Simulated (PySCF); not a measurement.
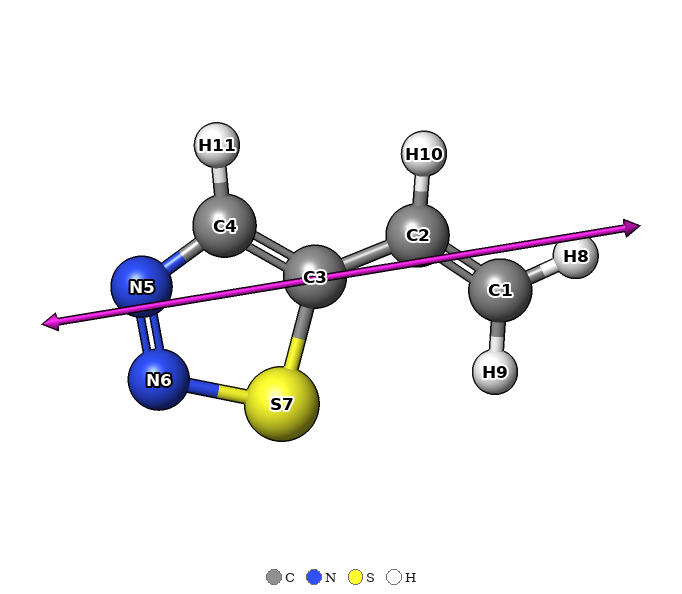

The double arrow shows the direction of the transition dipole to excited singlet state 2 (its length means nothing). The geometry was computed by an optimisation with GFN2-xTB. No frequency run is at hand to confirm it as a minimum. Properties computed with TDDFT B3LYP/def2-SVPD, vertical, gas phase, core orbitals frozen in the response (PySCF 2.14.0).

> How is the transition polarised?

In the molecular plane, close to the long direction C1···N5.

> Give its energy, strength and character.

4.58 eV (271 nm), oscillator strength 0.25, mainly HOMO−1 → LUMO (weight 0.95); transition dipole 3.78 D.

Timing: the TDDFT B3LYP/def2-SVPD run behind this (11 atoms in its input) took 26 s (wall time) on one thread of Arm Neoverse V1, with a peak memory of 0.72 GiB. The host was shared, so the time is rough.
